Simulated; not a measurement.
# Molecular dynamics, with input and output: BNH4ClF (part 1 of 3)

System: BNH4ClF.
Method: RKS revPBE-D4/6-31G*.

It belongs to a series of runs on one base structure; here: dynamics from the highest image of the converged band.

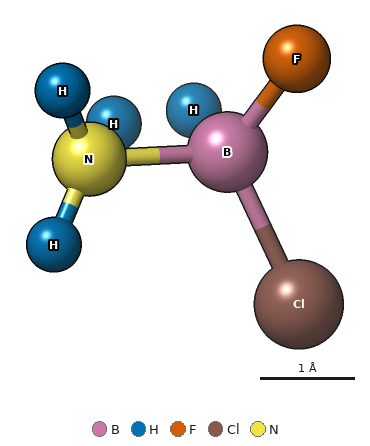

Fig. 1: The starting structure (ball-and-stick view, seen at a tilt). Bond lengths as drawn: B–Cl 1.82 Å, B–F 1.36 Å, B–N 1.56 Å and H–N 1.02 Å.

**Input**
```yaml
crystal:
  periodic: [false, false, false]
  atoms:
    - { symbol: B, position_ang: [-0.048303, -0.373608, 0.072725] }
    - { symbol: H, position_ang: [-0.291625, 0.359275, 1.325302] }
    - { symbol: F, position_ang: [1.210015, -0.045154, -0.320169] }
    - { symbol: Cl, position_ang: [-1.451471, 0.079173, -0.996684] }
    - { symbol: "N", position_ang: [-0.194543, -1.785269, 0.727903] }
    - { symbol: H, position_ang: [-0.98275, -2.368686, 0.441317] }
    - { symbol: H, position_ang: [0.673009, -2.314225, 0.845172] }
    - { symbol: H, position_ang: [-0.349832, -0.656605, 1.501734] }
basis:
  gaussian: { orbitals: "6-31G*" }
hamiltonian:
  xc: revpbe
  dispersion: d4
md:
  timestep: 0.5
  n_steps: 200
  ensemble: nve
  temperature: 300.0
  initial_velocities: maxwell_boltzmann
  seed: 2480
```

Machine: 1 thread of Arm Neoverse N1, 24 GiB of memory available, shared host.

Launch command:
```bash
dft run input.yaml --threads 1 --pin off --max-ram 2048MiB --backend cpu --events-out ev --progress --plain --runs-dir out
```

**Output**
```
Engine: dft, aarch64-unknown-linux-gnu
Functional definition: revPBE
  parameter kappa = 1.245
  parameter beta = 0.06672455060314922
  exchange = pbe_x(kappa = kappa, mu = beta*pi^2/3)
  correlation = pbe_c(beta = beta)
860 factors; their error is unknown
mean field evaluation 1: about -17462.2690 eV, gradient 5.5e1 eV
mean field evaluation 2: about -17447.6451 eV, gradient 9.6e1 eV
mean field evaluation 4: about -17467.8252 eV, gradient 3.4e0 eV
mean field evaluation 8: about -17467.8044 eV, gradient 2.4e-1 eV
mean field evaluation 16: about -17467.8046 eV, gradient 7.0e-5 eV
mean field -17467.80455604 eV, -641.9299773314 hartree, gradient 7.0e-5 eV, S^2 0.000000; 0 other end points of the search recorded, 0 dependent functions left out
the calculation of the forces begins
reference -17467.80458460 eV, -641.9299783809 hartree; 21, 21 occupied and 51, 51 virtual orbitals, 860 factors
md step     0: t =     0.00 fs  T =   300.0 K  F+E_penalty+E_count = -17468.28440392 eV  E_kin = 0.232668 eV  conserved = -17468.05173592 eV  (26 SCF iters)
these checks for a lower state are left out or cut short: starts, cluster_reference, orbital_swaps, neighbouring_geometries, increment
860 factors; their error is unknown
mean field -17467.79690972 eV, -641.9296963342 hartree, gradient 2.0e-5 eV, S^2 0.000000; 0 other end points of the search recorded, 0 dependent functions left out
the calculation of the forces begins
reference -17467.79693825 eV, -641.9296973825 hartree; 21, 21 occupied and 51, 51 virtual orbitals, 860 factors
md step     1: t =     0.50 fs  T =   289.2 K  F+E_penalty+E_count = -17468.27588874 eV  E_kin = 0.224279 eV  conserved = -17468.05161019 eV  (31 SCF iters, 3 dispersion substeps)
[... from here on the SCF iterations and repeated set-up lines of each step are left out, up to the last step ...]
md step     2: t =     1.00 fs  T =   260.2 K  F+E_penalty+E_count = -17468.25290954 eV  E_kin = 0.201833 eV  conserved = -17468.05107613 eV  (31 SCF iters, 3 dispersion substeps)
md step     3: t =     1.50 fs  T =   223.9 K  F+E_penalty+E_count = -17468.22399789 eV  E_kin = 0.173650 eV  conserved = -17468.05034839 eV  (31 SCF iters, 3 dispersion substeps)
md step     4: t =     2.00 fs  T =   194.2 K  F+E_penalty+E_count = -17468.20041328 eV  E_kin = 0.150577 eV  conserved = -17468.04983588 eV  (30 SCF iters, 3 dispersion substeps)
md step     5: t =     2.50 fs  T =   180.7 K  F+E_penalty+E_count = -17468.19000966 eV  E_kin = 0.140154 eV  conserved = -17468.04985527 eV  (30 SCF iters, 3 dispersion substeps)
md step     6: t =     3.00 fs  T =   183.4 K  F+E_penalty+E_count = -17468.19258919 eV  E_kin = 0.142233 eV  conserved = -17468.05035654 eV  (31 SCF iters, 3 dispersion substeps)
md step     7: t =     3.50 fs  T =   192.9 K  F+E_penalty+E_count = -17468.20059917 eV  E_kin = 0.149623 eV  conserved = -17468.05097651 eV  (31 SCF iters, 3 dispersion substeps)
md step     8: t =     4.00 fs  T =   197.4 K  F+E_penalty+E_count = -17468.20443958 eV  E_kin = 0.153087 eV  conserved = -17468.05135209 eV  (31 SCF iters, 3 dispersion substeps)
md step     9: t =     4.50 fs  T =   189.0 K  F+E_penalty+E_count = -17468.19794913 eV  E_kin = 0.146601 eV  conserved = -17468.05134833 eV  (32 SCF iters, 3 dispersion substeps)
md step    10: t =     5.00 fs  T =   167.1 K  F+E_penalty+E_count = -17468.18065449 eV  E_kin = 0.129607 eV  conserved = -17468.05104736 eV  (30 SCF iters, 3 dispersion substeps)
md step    11: t =     5.50 fs  T =   136.8 K  F+E_penalty+E_count = -17468.15672896 eV  E_kin = 0.106110 eV  conserved = -17468.05061855 eV  (31 SCF iters, 3 dispersion substeps)
md step    12: t =     6.00 fs  T =   106.1 K  F+E_penalty+E_count = -17468.13249558 eV  E_kin = 0.082281 eV  conserved = -17468.05021495 eV  (31 SCF iters, 3 dispersion substeps)
md step    13: t =     6.50 fs  T =    82.7 K  F+E_penalty+E_count = -17468.11406931 eV  E_kin = 0.064133 eV  conserved = -17468.04993647 eV  (31 SCF iters, 3 dispersion substeps)
md step    14: t =     7.00 fs  T =    72.1 K  F+E_penalty+E_count = -17468.10575127 eV  E_kin = 0.055917 eV  conserved = -17468.04983473 eV  (31 SCF iters, 3 dispersion substeps)
md step    15: t =     7.50 fs  T =    76.4 K  F+E_penalty+E_count = -17468.10914640 eV  E_kin = 0.059221 eV  conserved = -17468.04992576 eV  (31 SCF iters, 3 dispersion substeps)
md step    16: t =     8.00 fs  T =    93.7 K  F+E_penalty+E_count = -17468.12285524 eV  E_kin = 0.072661 eV  conserved = -17468.05019418 eV  (28 SCF iters, 3 dispersion substeps)
md step    17: t =     8.50 fs  T =   118.8 K  F+E_penalty+E_count = -17468.14271833 eV  E_kin = 0.092133 eV  conserved = -17468.05058504 eV  (31 SCF iters, 3 dispersion substeps)
md step    18: t =     9.00 fs  T =   144.1 K  F+E_penalty+E_count = -17468.16274464 eV  E_kin = 0.111755 eV  conserved = -17468.05099012 eV  (31 SCF iters, 3 dispersion substeps)
md step    19: t =     9.50 fs  T =   162.0 K  F+E_penalty+E_count = -17468.17689188 eV  E_kin = 0.125645 eV  conserved = -17468.05124667 eV  (31 SCF iters, 3 dispersion substeps)
md step    20: t =    10.00 fs  T =   168.2 K  F+E_penalty+E_count = -17468.18162031 eV  E_kin = 0.130438 eV  conserved = -17468.05118223 eV  (31 SCF iters, 3 dispersion substeps)
md step    21: t =    10.50 fs  T =   164.7 K  F+E_penalty+E_count = -17468.17844336 eV  E_kin = 0.127719 eV  conserved = -17468.05072390 eV  (31 SCF iters, 3 dispersion substeps)
md step    22: t =    11.00 fs  T =   160.9 K  F+E_penalty+E_count = -17468.17480356 eV  E_kin = 0.124780 eV  conserved = -17468.05002313 eV  (31 SCF iters, 3 dispersion substeps)
md step    23: t =    11.50 fs  T =   170.3 K  F+E_penalty+E_count = -17468.18156256 eV  E_kin = 0.132116 eV  conserved = -17468.04944685 eV  (30 SCF iters, 3 dispersion substeps)
md step    24: t =    12.00 fs  T =   203.9 K  F+E_penalty+E_count = -17468.20745369 eV  E_kin = 0.158112 eV  conserved = -17468.04934150 eV  (29 SCF iters, 3 dispersion substeps)
md step    25: t =    12.50 fs  T =   263.4 K  F+E_penalty+E_count = -17468.25403905 eV  E_kin = 0.204295 eV  conserved = -17468.04974366 eV  (30 SCF iters, 3 dispersion substeps)
md step    26: t =    13.00 fs  T =   341.6 K  F+E_penalty+E_count = -17468.31530646 eV  E_kin = 0.264949 eV  conserved = -17468.05035791 eV  (30 SCF iters, 3 dispersion substeps)
md step    27: t =    13.50 fs  T =   427.3 K  F+E_penalty+E_count = -17468.38221959 eV  E_kin = 0.331391 eV  conserved = -17468.05082897 eV  (30 SCF iters, 3 dispersion substeps)
md step    28: t =    14.00 fs  T =   512.2 K  F+E_penalty+E_count = -17468.44822447 eV  E_kin = 0.397221 eV  conserved = -17468.05100386 eV  (29 SCF iters, 3 dispersion substeps)
md step    29: t =    14.50 fs  T =   593.9 K  F+E_penalty+E_count = -17468.51159832 eV  E_kin = 0.460629 eV  conserved = -17468.05096928 eV  (30 SCF iters, 3 dispersion substeps)
md step    30: t =    15.00 fs  T =   674.5 K  F+E_penalty+E_count = -17468.57400803 eV  E_kin = 0.523088 eV  conserved = -17468.05092043 eV  (30 SCF iters, 3 dispersion substeps)
md step    31: t =    15.50 fs  T =   756.4 K  F+E_penalty+E_count = -17468.63760412 eV  E_kin = 0.586607 eV  conserved = -17468.05099749 eV  (29 SCF iters, 3 dispersion substeps)
md step    32: t =    16.00 fs  T =   840.7 K  F+E_penalty+E_count = -17468.70317934 eV  E_kin = 0.652007 eV  conserved = -17468.05117222 eV  (30 SCF iters, 3 dispersion substeps)
md step    33: t =    16.50 fs  T =   927.6 K  F+E_penalty+E_count = -17468.77067884 eV  E_kin = 0.719434 eV  conserved = -17468.05124465 eV  (29 SCF iters, 3 dispersion substeps)
md step    34: t =    17.00 fs  T =  1019.5 K  F+E_penalty+E_count = -17468.84175140 eV  E_kin = 0.790706 eV  conserved = -17468.05104501 eV  (28 SCF iters, 3 dispersion substeps)
md step    35: t =    17.50 fs  T =  1122.4 K  F+E_penalty+E_count = -17468.92132233 eV  E_kin = 0.870507 eV  conserved = -17468.05081539 eV  (26 SCF iters, 3 dispersion substeps)
md step    36: t =    18.00 fs  T =  1240.8 K  F+E_penalty+E_count = -17469.01351796 eV  E_kin = 0.962281 eV  conserved = -17468.05123647 eV  (29 SCF iters, 3 dispersion substeps)
md step    37: t =    18.50 fs  T =  1366.5 K  F+E_penalty+E_count = -17469.11248033 eV  E_kin = 1.059823 eV  conserved = -17468.05265706 eV  (29 SCF iters, 3 dispersion substeps)
md step    38: t =    19.00 fs  T =  1475.4 K  F+E_penalty+E_count = -17469.19864115 eV  E_kin = 1.144294 eV  conserved = -17468.05434682 eV  (28 SCF iters, 3 dispersion substeps)
md step    39: t =    19.50 fs  T =  1540.2 K  F+E_penalty+E_count = -17469.24955045 eV  E_kin = 1.194502 eV  conserved = -17468.05504868 eV  (27 SCF iters, 3 dispersion substeps)
md step    40: t =    20.00 fs  T =  1551.3 K  F+E_penalty+E_count = -17469.25735086 eV  E_kin = 1.203114 eV  conserved = -17468.05423734 eV  (28 SCF iters, 3 dispersion substeps)
md step    41: t =    20.50 fs  T =  1525.8 K  F+E_penalty+E_count = -17469.23586968 eV  E_kin = 1.183312 eV  conserved = -17468.05255818 eV  (28 SCF iters, 3 dispersion substeps)
md step    42: t =    21.00 fs  T =  1495.7 K  F+E_penalty+E_count = -17469.21117799 eV  E_kin = 1.160003 eV  conserved = -17468.05117520 eV  (29 SCF iters, 3 dispersion substeps)
md step    43: t =    21.50 fs  T =  1487.7 K  F+E_penalty+E_count = -17469.20461474 eV  E_kin = 1.153775 eV  conserved = -17468.05083968 eV  (29 SCF iters, 3 dispersion substeps)
md step    44: t =    22.00 fs  T =  1508.8 K  F+E_penalty+E_count = -17469.22163847 eV  E_kin = 1.170186 eV  conserved = -17468.05145250 eV  (29 SCF iters, 3 dispersion substeps)
md step    45: t =    22.50 fs  T =  1548.1 K  F+E_penalty+E_count = -17469.25298461 eV  E_kin = 1.200629 eV  conserved = -17468.05235603 eV  (29 SCF iters, 3 dispersion substeps)
md step    46: t =    23.00 fs  T =  1587.6 K  F+E_penalty+E_count = -17469.28424902 eV  E_kin = 1.231316 eV  conserved = -17468.05293325 eV  (29 SCF iters, 3 dispersion substeps)
md step    47: t =    23.50 fs  T =  1614.8 K  F+E_penalty+E_count = -17469.30531219 eV  E_kin = 1.252349 eV  conserved = -17468.05296285 eV  (29 SCF iters, 3 dispersion substeps)
md step    48: t =    24.00 fs  T =  1626.7 K  F+E_penalty+E_count = -17469.31417646 eV  E_kin = 1.261599 eV  conserved = -17468.05257766 eV  (29 SCF iters, 3 dispersion substeps)
md step    49: t =    24.50 fs  T =  1628.9 K  F+E_penalty+E_count = -17469.31539397 eV  E_kin = 1.263334 eV  conserved = -17468.05205998 eV  (29 SCF iters, 3 dispersion substeps)
md step    50: t =    25.00 fs  T =  1630.1 K  F+E_penalty+E_count = -17469.31595256 eV  E_kin = 1.264274 eV  conserved = -17468.05167851 eV  (30 SCF iters, 3 dispersion substeps)
md step    51: t =    25.50 fs  T =  1636.9 K  F+E_penalty+E_count = -17469.32113423 eV  E_kin = 1.269520 eV  conserved = -17468.05161416 eV  (29 SCF iters, 3 dispersion substeps)
md step    52: t =    26.00 fs  T =  1650.1 K  F+E_penalty+E_count = -17469.33166421 eV  E_kin = 1.279742 eV  conserved = -17468.05192227 eV  (28 SCF iters, 3 dispersion substeps)
md step    53: t =    26.50 fs  T =  1663.8 K  F+E_penalty+E_count = -17469.34286226 eV  E_kin = 1.290372 eV  conserved = -17468.05248998 eV  (28 SCF iters, 3 dispersion substeps)
md step    54: t =    27.00 fs  T =  1667.8 K  F+E_penalty+E_count = -17469.34650459 eV  E_kin = 1.293515 eV  conserved = -17468.05298931 eV  (26 SCF iters, 3 dispersion substeps)
md step    55: t =    27.50 fs  T =  1654.3 K  F+E_penalty+E_count = -17469.33593811 eV  E_kin = 1.283004 eV  conserved = -17468.05293366 eV  (29 SCF iters, 5 dispersion substeps)
md step    56: t =    28.00 fs  T =  1626.3 K  F+E_penalty+E_count = -17469.31325540 eV  E_kin = 1.261260 eV  conserved = -17468.05199550 eV  (28 SCF iters, 5 dispersion substeps)
md step    57: t =    28.50 fs  T =  1602.8 K  F+E_penalty+E_count = -17469.29355723 eV  E_kin = 1.243033 eV  conserved = -17468.05052454 eV  (28 SCF iters, 5 dispersion substeps)
md step    58: t =    29.00 fs  T =  1611.0 K  F+E_penalty+E_count = -17469.29906778 eV  E_kin = 1.249426 eV  conserved = -17468.04964155 eV  (28 SCF iters, 5 dispersion substeps)
md step    59: t =    29.50 fs  T =  1666.4 K  F+E_penalty+E_count = -17469.34270988 eV  E_kin = 1.292426 eV  conserved = -17468.05028342 eV  (29 SCF iters, 5 dispersion substeps)
md step    60: t =    30.00 fs  T =  1757.0 K  F+E_penalty+E_count = -17469.41480017 eV  E_kin = 1.362658 eV  conserved = -17468.05214183 eV  (29 SCF iters, 5 dispersion substeps)
md step    61: t =    30.50 fs  T =  1848.0 K  F+E_penalty+E_count = -17469.48725866 eV  E_kin = 1.433224 eV  conserved = -17468.05403473 eV  (29 SCF iters, 5 dispersion substeps)
md step    62: t =    31.00 fs  T =  1902.4 K  F+E_penalty+E_count = -17469.53053971 eV  E_kin = 1.475412 eV  conserved = -17468.05512740 eV  (28 SCF iters, 5 dispersion substeps)
md step    63: t =    31.50 fs  T =  1897.1 K  F+E_penalty+E_count = -17469.52664105 eV  E_kin = 1.471311 eV  conserved = -17468.05532998 eV  (28 SCF iters, 5 dispersion substeps)
md step    64: t =    32.00 fs  T =  1826.9 K  F+E_penalty+E_count = -17469.47167356 eV  E_kin = 1.416842 eV  conserved = -17468.05483140 eV  (28 SCF iters, 5 dispersion substeps)
md step    65: t =    32.50 fs  T =  1701.8 K  F+E_penalty+E_count = -17469.37359595 eV  E_kin = 1.319859 eV  conserved = -17468.05373662 eV  (28 SCF iters, 5 dispersion substeps)
md step    66: t =    33.00 fs  T =  1544.8 K  F+E_penalty+E_count = -17469.25024543 eV  E_kin = 1.198074 eV  conserved = -17468.05217120 eV  (28 SCF iters, 5 dispersion substeps)
md step    67: t =    33.50 fs  T =  1387.6 K  F+E_penalty+E_count = -17469.12667931 eV  E_kin = 1.076164 eV  conserved = -17468.05051558 eV  (30 SCF iters, 5 dispersion substeps)
md step    68: t =    34.00 fs  T =  1263.0 K  F+E_penalty+E_count = -17469.02892909 eV  E_kin = 0.979560 eV  conserved = -17468.04936893 eV  (29 SCF iters, 5 dispersion substeps)
md step    69: t =    34.50 fs  T =  1193.6 K  F+E_penalty+E_count = -17468.97490013 eV  E_kin = 0.925703 eV  conserved = -17468.04919754 eV  (29 SCF iters, 5 dispersion substeps)
md step    70: t =    35.00 fs  T =  1182.9 K  F+E_penalty+E_count = -17468.96744556 eV  E_kin = 0.917438 eV  conserved = -17468.05000715 eV  (29 SCF iters, 5 dispersion substeps)
md step    71: t =    35.50 fs  T =  1215.6 K  F+E_penalty+E_count = -17468.99419769 eV  E_kin = 0.942808 eV  conserved = -17468.05138981 eV  (29 SCF iters, 5 dispersion substeps)
md step    72: t =    36.00 fs  T =  1264.6 K  F+E_penalty+E_count = -17469.03361244 eV  E_kin = 0.980775 eV  conserved = -17468.05283708 eV  (29 SCF iters, 5 dispersion substeps)
md step    73: t =    36.50 fs  T =  1301.0 K  F+E_penalty+E_count = -17469.06291864 eV  E_kin = 1.008982 eV  conserved = -17468.05393668 eV  (26 SCF iters, 5 dispersion substeps)
md step    74: t =    37.00 fs  T =  1303.1 K  F+E_penalty+E_count = -17469.06496106 eV  E_kin = 1.010616 eV  conserved = -17468.05434512 eV  (29 SCF iters, 5 dispersion substeps)
md step    75: t =    37.50 fs  T =  1263.6 K  F+E_penalty+E_count = -17469.03381254 eV  E_kin = 0.980013 eV  conserved = -17468.05379975 eV  (29 SCF iters, 5 dispersion substeps)
md step    76: t =    38.00 fs  T =  1193.9 K  F+E_penalty+E_count = -17468.97837651 eV  E_kin = 0.925930 eV  conserved = -17468.05244695 eV  (30 SCF iters, 5 dispersion substeps)
md step    77: t =    38.50 fs  T =  1119.3 K  F+E_penalty+E_count = -17468.91926614 eV  E_kin = 0.868095 eV  conserved = -17468.05117089 eV  (29 SCF iters, 5 dispersion substeps)
md step    78: t =    39.00 fs  T =  1062.8 K  F+E_penalty+E_count = -17468.87528730 eV  E_kin = 0.824236 eV  conserved = -17468.05105145 eV  (29 SCF iters, 5 dispersion substeps)
md step    79: t =    39.50 fs  T =  1026.3 K  F+E_penalty+E_count = -17468.84807086 eV  E_kin = 0.795974 eV  conserved = -17468.05209678 eV  (30 SCF iters, 5 dispersion substeps)
md step    80: t =    40.00 fs  T =   991.6 K  F+E_penalty+E_count = -17468.82209638 eV  E_kin = 0.769030 eV  conserved = -17468.05306627 eV  (30 SCF iters, 5 dispersion substeps)
md step    81: t =    40.50 fs  T =   940.2 K  F+E_penalty+E_count = -17468.78213013 eV  E_kin = 0.729205 eV  conserved = -17468.05292557 eV  (30 SCF iters, 5 dispersion substeps)
md step    82: t =    41.00 fs  T =   872.1 K  F+E_penalty+E_count = -17468.72829520 eV  E_kin = 0.676366 eV  conserved = -17468.05192945 eV  (29 SCF iters, 5 dispersion substeps)
md step    83: t =    41.50 fs  T =   802.4 K  F+E_penalty+E_count = -17468.67340113 eV  E_kin = 0.622336 eV  conserved = -17468.05106552 eV  (30 SCF iters, 5 dispersion substeps)
md step    84: t =    42.00 fs  T =   745.9 K  F+E_penalty+E_count = -17468.62936789 eV  E_kin = 0.578467 eV  conserved = -17468.05090111 eV  (30 SCF iters, 5 dispersion substeps)
md step    85: t =    42.50 fs  T =   705.9 K  F+E_penalty+E_count = -17468.59868650 eV  E_kin = 0.547446 eV  conserved = -17468.05124027 eV  (31 SCF iters, 5 dispersion substeps)
md step    86: t =    43.00 fs  T =   676.7 K  F+E_penalty+E_count = -17468.57645021 eV  E_kin = 0.524817 eV  conserved = -17468.05163327 eV  (29 SCF iters, 5 dispersion substeps)
md step    87: t =    43.50 fs  T =   650.8 K  F+E_penalty+E_count = -17468.55656639 eV  E_kin = 0.504710 eV  conserved = -17468.05185684 eV  (31 SCF iters, 5 dispersion substeps)
md step    88: t =    44.00 fs  T =   623.3 K  F+E_penalty+E_count = -17468.53531410 eV  E_kin = 0.483374 eV  conserved = -17468.05194038 eV  (30 SCF iters, 5 dispersion substeps)
md step    89: t =    44.50 fs  T =   592.3 K  F+E_penalty+E_count = -17468.51135363 eV  E_kin = 0.459388 eV  conserved = -17468.05196598 eV  (30 SCF iters, 5 dispersion substeps)
md step    90: t =    45.00 fs  T =   558.1 K  F+E_penalty+E_count = -17468.48474963 eV  E_kin = 0.432821 eV  conserved = -17468.05192834 eV  (31 SCF iters, 5 dispersion substeps)
md step    91: t =    45.50 fs  T =   522.6 K  F+E_penalty+E_count = -17468.45705353 eV  E_kin = 0.405319 eV  conserved = -17468.05173470 eV  (27 SCF iters, 5 dispersion substeps)
md step    92: t =    46.00 fs  T =   491.6 K  F+E_penalty+E_count = -17468.43253799 eV  E_kin = 0.381234 eV  conserved = -17468.05130415 eV  (30 SCF iters, 5 dispersion substeps)
md step    93: t =    46.50 fs  T =   475.2 K  F+E_penalty+E_count = -17468.41920913 eV  E_kin = 0.368534 eV  conserved = -17468.05067473 eV  (31 SCF iters, 5 dispersion substeps)
md step    94: t =    47.00 fs  T =   487.4 K  F+E_penalty+E_count = -17468.42803471 eV  E_kin = 0.377988 eV  conserved = -17468.05004625 eV  (30 SCF iters, 5 dispersion substeps)
md step    95: t =    47.50 fs  T =   541.4 K  F+E_penalty+E_count = -17468.46967097 eV  E_kin = 0.419906 eV  conserved = -17468.04976537 eV  (30 SCF iters, 5 dispersion substeps)
md step    96: t =    48.00 fs  T =   643.0 K  F+E_penalty+E_count = -17468.54891630 eV  E_kin = 0.498685 eV  conserved = -17468.05023153 eV  (30 SCF iters, 5 dispersion substeps)
md step    97: t =    48.50 fs  T =   782.8 K  F+E_penalty+E_count = -17468.65866148 eV  E_kin = 0.607098 eV  conserved = -17468.05156372 eV  (29 SCF iters, 5 dispersion substeps)
md step    98: t =    49.00 fs  T =   935.2 K  F+E_penalty+E_count = -17468.77846771 eV  E_kin = 0.725269 eV  conserved = -17468.05319871 eV  (29 SCF iters, 5 dispersion substeps)
md step    99: t =    49.50 fs  T =  1068.7 K  F+E_penalty+E_count = -17468.88304154 eV  E_kin = 0.828878 eV  conserved = -17468.05416306 eV  (29 SCF iters, 5 dispersion substeps)
md step   100: t =    50.00 fs  T =  1163.3 K  F+E_penalty+E_count = -17468.95628755 eV  E_kin = 0.902247 eV  conserved = -17468.05404093 eV  (29 SCF iters, 5 dispersion substeps)
md step   101: t =    50.50 fs  T =  1217.5 K  F+E_penalty+E_count = -17468.99760460 eV  E_kin = 0.944209 eV  conserved = -17468.05339538 eV  (29 SCF iters, 5 dispersion substeps)
md step   102: t =    51.00 fs  T =  1239.9 K  F+E_penalty+E_count = -17469.01461247 eV  E_kin = 0.961589 eV  conserved = -17468.05302337 eV  (28 SCF iters, 5 dispersion substeps)
```

Timing: the revPBE-D4/6-31G* dynamics run behind this (8 atoms in its input) took 10 min of wall time on one thread of Arm Neoverse N1. The machine was shared, and the program was a development build.
